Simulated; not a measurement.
# C$_{3}$H$_{10}$BF: geometry relaxation (part 2 of 2)

C$_{3}$H$_{10}$BF; RKS PBE0-D4/def2-TZVP. The geometry is a transition state displaced along its imaginary mode. The reaction was set up to form B1–F6 and C2–H5 and to break B1–C2 and H5–F6 (atoms counted from 1 in the order of the input); sticks are drawn by distance alone.

Geometry of the input (Å):
```
B  -0.0767  0.0119  -0.0767
C  1.0478  -0.1675  1.0490
C  0.3484  -0.2738  -1.5713
C  -1.5831  -0.1019  0.3857
H  0.6351  1.4205  0.5017
F  0.2240  1.9191  0.0522
H  2.1125  0.0338  0.8301
H  0.8638  0.1426  2.0940
H  0.9387  -1.2545  1.0343
H  0.3094  -1.3645  -1.6781
H  -0.3204  0.1421  -2.3275
H  1.3704  0.0356  -1.8071
H  -1.7835  -1.1780  0.4505
H  -2.3118  0.3141  -0.3128
H  -1.7747  0.3204  1.3761
```

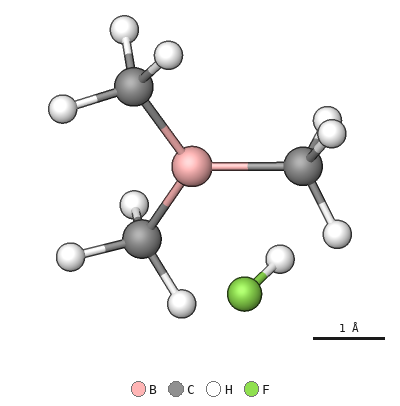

The geometry at step 10 of the log (ball-and-stick view, seen at a tilt).

**Trajectory as extended XYZ, continued**
```
15
Properties=species:S:1:pos:R:3:forces:R:3 step=5 energy=-6663.11434
B    -0.0906   -0.2140   -0.0706    0.0869   0.1697   0.0707
C     1.0361   -0.2922    1.0485   -0.0562  -0.2054  -0.0378
C     0.3141   -0.3534   -1.5810   -0.0478  -0.0382   0.0489
C    -1.6005   -0.1830    0.3586    0.0442  -0.0464  -0.0450
H     0.8263    1.8337    0.6532   -0.0635   0.0835  -0.0700
F     0.2982    2.3462    0.0877    0.0897   0.0479   0.0843
H     2.0354    0.0409    0.7420   -0.0641  -0.0137  -0.0135
H     0.7761    0.1513    2.0177   -0.0155  -0.0180  -0.0623
H     1.1521   -1.3710    1.2560    0.0025   0.1406  -0.0096
H     0.2770   -1.4244   -1.8276    0.0105  -0.0141  -0.0348
H    -0.3846    0.1407   -2.2614    0.0085  -0.0248   0.0330
H     1.3278   -0.0154   -1.8085   -0.0054  -0.0213   0.0169
H    -1.9392   -1.2272    0.4230   -0.0355  -0.0098   0.0124
H    -2.2475    0.3031   -0.3763    0.0310  -0.0268   0.0106
H    -1.7804    0.2646    1.3389    0.0149  -0.0232  -0.0038
15
Properties=species:S:1:pos:R:3:forces:R:3 step=6 energy=-6663.13286
B    -0.0987   -0.2327   -0.0769   -0.0005   0.0047  -0.0009
C     1.0222   -0.2973    1.0353    0.0185  -0.0038   0.0186
C     0.3023   -0.3789   -1.5851   -0.0049  -0.0115   0.0119
C    -1.6070   -0.2089    0.3491    0.0105  -0.0128  -0.0044
H     0.8680    1.9061    0.6880    0.0179  -0.0248   0.0198
F     0.3895    2.4989    0.1644   -0.0023   0.0586  -0.0074
H     2.0126    0.0489    0.7198   -0.0056  -0.0021  -0.0059
H     0.7543    0.1592    1.9944   -0.0061  -0.0020  -0.0054
H     1.1587   -1.3655    1.2621   -0.0115   0.0160  -0.0127
H     0.2668   -1.4509   -1.8297   -0.0008  -0.0001  -0.0045
H    -0.3976    0.1101   -2.2663   -0.0041  -0.0045  -0.0035
H     1.3162   -0.0432   -1.8136    0.0029  -0.0071  -0.0052
H    -1.9437   -1.2542    0.4155   -0.0044   0.0002  -0.0005
H    -2.2553    0.2718   -0.3867   -0.0039  -0.0046  -0.0035
H    -1.7881    0.2367    1.3298   -0.0058  -0.0063   0.0036
15
Properties=species:S:1:pos:R:3:forces:R:3 step=7 energy=-6663.13517
B    -0.1094   -0.2476   -0.0862   -0.0011  -0.0778   0.0057
C     1.0131   -0.2865    1.0253    0.0086   0.0288   0.0062
C     0.2898   -0.4031   -1.5938    0.0127  -0.0067   0.0058
C    -1.6179   -0.2334    0.3389    0.0050  -0.0060   0.0126
H     0.9004    1.9288    0.7181   -0.2587   0.4353  -0.2930
F     0.4950    2.6345    0.2568    0.2696  -0.4511   0.3052
H     1.9977    0.0690    0.7029    0.0079   0.0013  -0.0036
H     0.7391    0.1794    1.9780   -0.0033   0.0022   0.0076
H     1.1670   -1.3493    1.2689   -0.0293   0.0337  -0.0319
H     0.2579   -1.4772   -1.8340   -0.0096   0.0268   0.0167
H    -0.4130    0.0790   -2.2768   -0.0033  -0.0046  -0.0101
H     1.3026   -0.0666   -1.8263    0.0018  -0.0015  -0.0091
H    -1.9502   -1.2807    0.4093    0.0191   0.0244  -0.0118
H    -2.2688    0.2402   -0.3993   -0.0102  -0.0043  -0.0025
H    -1.8030    0.2136    1.3182   -0.0093  -0.0004   0.0020
15
Properties=species:S:1:pos:R:3:forces:R:3 step=8 energy=-6663.13901
B    -0.1129   -0.2543   -0.0890    0.0116  -0.0161   0.0128
C     1.0100   -0.2807    1.0217    0.0281  -0.0214   0.0298
C     0.2865   -0.4089   -1.5964    0.0068  -0.0119   0.0012
C    -1.6210   -0.2391    0.3362    0.0000  -0.0111   0.0073
H     0.9137    1.9378    0.7305   -0.0463   0.0611  -0.0509
F     0.5212    2.6469    0.2816    0.0521  -0.0716   0.0577
H     1.9927    0.0788    0.6964   -0.0086  -0.0062  -0.0009
H     0.7335    0.1893    1.9722   -0.0015  -0.0069  -0.0081
H     1.1708   -1.3422    1.2720   -0.0309   0.0707  -0.0366
H     0.2562   -1.4830   -1.8350   -0.0069   0.0159   0.0076
H    -0.4178    0.0708   -2.2797   -0.0015  -0.0062  -0.0065
H     1.2985   -0.0705   -1.8298    0.0009  -0.0027  -0.0058
H    -1.9518   -1.2866    0.4084    0.0090   0.0145  -0.0080
H    -2.2726    0.2317   -0.4034   -0.0069  -0.0059  -0.0007
H    -1.8070    0.2098    1.3144   -0.0060  -0.0021   0.0012
15
Properties=species:S:1:pos:R:3:forces:R:3 step=9 energy=-6663.14057
B    -0.1167   -0.2480   -0.0934    0.0132  -0.0633   0.0185
C     1.0069   -0.2654    1.0173    0.0160  -0.0052   0.0163
C     0.2828   -0.4149   -1.5995    0.0058   0.0174   0.0014
C    -1.6247   -0.2451    0.3330    0.0026   0.0178   0.0035
H     0.9207    1.9207    0.7392   -0.0408   0.0697  -0.0463
F     0.5630    2.6665    0.3212    0.0448  -0.0730   0.0506
H     1.9899    0.0932    0.6915   -0.0111  -0.0081   0.0025
H     0.7298    0.2037    1.9682    0.0016  -0.0092  -0.0104
H     1.1665   -1.3270    1.2664   -0.0239   0.0600  -0.0288
H     0.2525   -1.4908   -1.8287   -0.0071   0.0073   0.0091
H    -0.4226    0.0579   -2.2869    0.0002  -0.0066  -0.0051
H     1.2942   -0.0778   -1.8372   -0.0013  -0.0032  -0.0040
H    -1.9460   -1.2951    0.4058    0.0098   0.0058  -0.0074
H    -2.2809    0.2187   -0.4072   -0.0055  -0.0063   0.0010
H    -1.8151    0.2034    1.3106   -0.0043  -0.0029  -0.0009
15
Properties=species:S:1:pos:R:3:forces:R:3 step=10 energy=-6663.14061
B    -0.1233   -0.2551   -0.0994   -0.0016   0.0300  -0.0042
C     1.0006   -0.2456    1.0093    0.0048   0.0014   0.0047
C     0.2754   -0.4279   -1.6048    0.0037  -0.0001   0.0010
C    -1.6311   -0.2582    0.3268    0.0005   0.0004   0.0026
H     0.9354    1.9132    0.7547   -0.1363   0.3595  -0.1657
F     0.6390    2.7200    0.3921    0.1379  -0.3633   0.1677
H     1.9813    0.1155    0.6797   -0.0090  -0.0062   0.0028
H     0.7199    0.2261    1.9577    0.0021  -0.0072  -0.0084
H     1.1656   -1.3038    1.2634   -0.0014   0.0121  -0.0025
H     0.2455   -1.5055   -1.8246   -0.0007  -0.0069  -0.0038
H    -0.4326    0.0362   -2.2956    0.0012  -0.0030   0.0051
H     1.2858   -0.0914   -1.8476   -0.0031  -0.0031   0.0011
H    -1.9428   -1.3106    0.4014   -0.0041  -0.0065   0.0005
H    -2.2918    0.1959   -0.4157    0.0050  -0.0037   0.0019
H    -1.8268    0.1911    1.3030    0.0008  -0.0034  -0.0028
15
Properties=species:S:1:pos:R:3:forces:R:3 step=11 energy=-6663.14185
B    -0.1240   -0.2495   -0.1005   -0.0106  -0.0896  -0.0026
C     0.9994   -0.2450    1.0081    0.0133   0.0459   0.0092
C     0.2747   -0.4298   -1.6050    0.0028   0.0278  -0.0027
C    -1.6315   -0.2600    0.3262   -0.0006   0.0282  -0.0007
H     0.9214    1.9118    0.7412   -0.0162   0.0926  -0.0240
F     0.6616    2.7390    0.4128    0.0254  -0.0975   0.0336
H     1.9802    0.1158    0.6788   -0.0043  -0.0029   0.0103
H     0.7191    0.2262    1.9567    0.0099  -0.0042  -0.0040
H     1.1643   -1.3032    1.2619   -0.0165   0.0118  -0.0174
H     0.2448   -1.5083   -1.8207   -0.0033  -0.0015   0.0065
H    -0.4334    0.0315   -2.2976    0.0012  -0.0024  -0.0034
H     1.2851   -0.0944   -1.8492   -0.0003  -0.0020  -0.0036
H    -1.9390   -1.3138    0.4012    0.0066  -0.0024  -0.0027
H    -2.2942    0.1912   -0.4161   -0.0035  -0.0022   0.0016
H    -1.8286    0.1885    1.3024   -0.0037  -0.0017   0.0000
15
Properties=species:S:1:pos:R:3:forces:R:3 step=12 energy=-6663.14245
B    -0.1270   -0.2554   -0.1030    0.0011   0.0048   0.0006
C     0.9970   -0.2378    1.0050    0.0027   0.0062   0.0024
C     0.2720   -0.4338   -1.6076    0.0025  -0.0001   0.0015
C    -1.6345   -0.2641    0.3238    0.0011   0.0002   0.0015
H     0.9397    1.9154    0.7590    0.0076  -0.0141   0.0087
F     0.6773    2.7387    0.4285   -0.0053   0.0169  -0.0067
H     1.9761    0.1257    0.6741   -0.0006  -0.0038  -0.0004
H     0.7151    0.2360    1.9517   -0.0007  -0.0038  -0.0002
H     1.1665   -1.2940    1.2631   -0.0038   0.0033  -0.0042
H     0.2446   -1.5126   -1.8226   -0.0017  -0.0018  -0.0010
H    -0.4375    0.0251   -2.3003   -0.0005  -0.0017   0.0000
H     1.2815   -0.0962   -1.8523   -0.0008  -0.0012  -0.0004
H    -1.9411   -1.3180    0.4020   -0.0009  -0.0019  -0.0009
H    -2.2976    0.1841   -0.4198   -0.0003  -0.0020  -0.0002
H    -1.8319    0.1871    1.2988   -0.0004  -0.0012  -0.0007
15
Properties=species:S:1:pos:R:3:forces:R:3 step=13 energy=-6663.14252
B    -0.1284   -0.2549   -0.1045    0.0048   0.0008   0.0046
C     0.9957   -0.2350    1.0034   -0.0001   0.0040  -0.0002
C     0.2705   -0.4363   -1.6088    0.0017   0.0008  -0.0001
C    -1.6358   -0.2666    0.3225   -0.0004   0.0011   0.0006
H     0.9482    1.9221    0.7671   -0.0004   0.0007  -0.0004
F     0.6871    2.7466    0.4377    0.0007   0.0003   0.0007
H     1.9747    0.1282    0.6723   -0.0010  -0.0019  -0.0011
H     0.7135    0.2385    1.9501   -0.0013  -0.0018  -0.0008
H     1.1652   -1.2911    1.2615   -0.0014   0.0003  -0.0016
H     0.2428   -1.5156   -1.8214   -0.0014  -0.0006  -0.0001
H    -0.4392    0.0209   -2.3023   -0.0002  -0.0008  -0.0002
H     1.2800   -0.0994   -1.8544   -0.0005  -0.0005  -0.0004
H    -1.9399   -1.3212    0.4012    0.0001  -0.0008  -0.0006
H    -2.3001    0.1794   -0.4214   -0.0004  -0.0011   0.0001
H    -1.8344    0.1846    1.2972   -0.0004  -0.0005  -0.0004
15
Properties=species:S:1:pos:R:3:forces:R:3 step=14 energy=-6663.14254
B    -0.1291   -0.2549   -0.1053    0.0036  -0.0002   0.0035
C     0.9948   -0.2331    1.0024   -0.0012   0.0024  -0.0011
C     0.2696   -0.4380   -1.6094    0.0011   0.0004  -0.0004
C    -1.6365   -0.2683    0.3217   -0.0008   0.0007  -0.0002
H     0.9521    1.9258    0.7709   -0.0017   0.0026  -0.0019
F     0.6949    2.7530    0.4452    0.0015  -0.0029   0.0018
H     1.9738    0.1300    0.6710   -0.0008  -0.0003  -0.0007
H     0.7124    0.2401    1.9491   -0.0006  -0.0004  -0.0007
H     1.1645   -1.2892    1.2604    0.0000  -0.0014  -0.0001
H     0.2412   -1.5176   -1.8206   -0.0009  -0.0001   0.0001
H    -0.4402    0.0184   -2.3035    0.0000  -0.0001   0.0000
H     1.2791   -0.1019   -1.8559   -0.0002  -0.0002  -0.0003
H    -1.9389   -1.3234    0.4008    0.0004  -0.0002  -0.0001
H    -2.3016    0.1760   -0.4226   -0.0001  -0.0004   0.0002
H    -1.8360    0.1831    1.2961   -0.0002  -0.0001  -0.0001
15
Properties=species:S:1:pos:R:3:forces:R:3 step=15 energy=-6663.14254
B    -0.1294   -0.2549   -0.1056    0.0010  -0.0001   0.0010
C     0.9945   -0.2321    1.0019   -0.0010   0.0014  -0.0006
C     0.2692   -0.4388   -1.6097    0.0008  -0.0002  -0.0001
C    -1.6368   -0.2690    0.3213   -0.0005   0.0001  -0.0006
H     0.9530    1.9266    0.7719   -0.0010   0.0012  -0.0010
F     0.6989    2.7560    0.4493    0.0007  -0.0016   0.0009
H     1.9733    0.1312    0.6703   -0.0002   0.0002  -0.0001
H     0.7118    0.2410    1.9485    0.0000   0.0001  -0.0002
H     1.1645   -1.2882    1.2600    0.0005  -0.0014   0.0004
H     0.2400   -1.5185   -1.8204   -0.0006   0.0002  -0.0001
H    -0.4404    0.0176   -2.3040    0.0000   0.0003   0.0001
H     1.2789   -0.1034   -1.8565   -0.0001  -0.0001  -0.0001
H    -1.9383   -1.3244    0.4008    0.0003   0.0000   0.0002
H    -2.3022    0.1742   -0.4233    0.0001   0.0000   0.0002
H    -1.8368    0.1826    1.2955   -0.0001   0.0001   0.0000
```

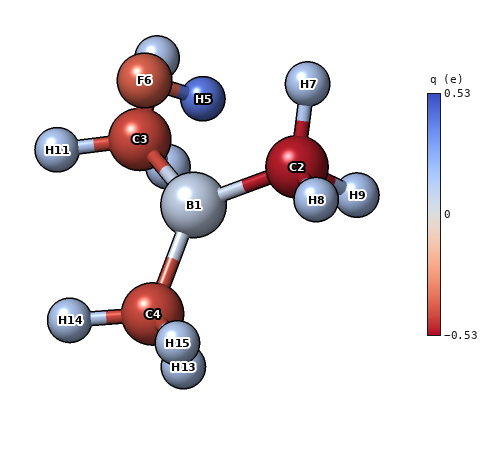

Mulliken charges, as the colour of each atom (ball-and-stick view, seen at a tilt; atoms are numbered from 1 in the order of the input). By element: B +0.08, C −0.50 to −0.43, H +0.13 to +0.41 and F −0.38 e.

**Results in brief**

```csv
quantity,value
outcome,converged
total energy,−6663.1426 eV
mean-field energy,−6662.9421 eV
dispersion energy,−0.2005 eV
SCF solution under orbital rotations,stable
largest force (length of the vector) at the end,0.002 eV/Å
dipole moment,2.45 D
wall time,32 s (CPU time 3.7 min)
peak memory,0.58 GiB
```

Hardware used: 8 threads of Arm Neoverse V1. The host was shared, and the program was a development build.
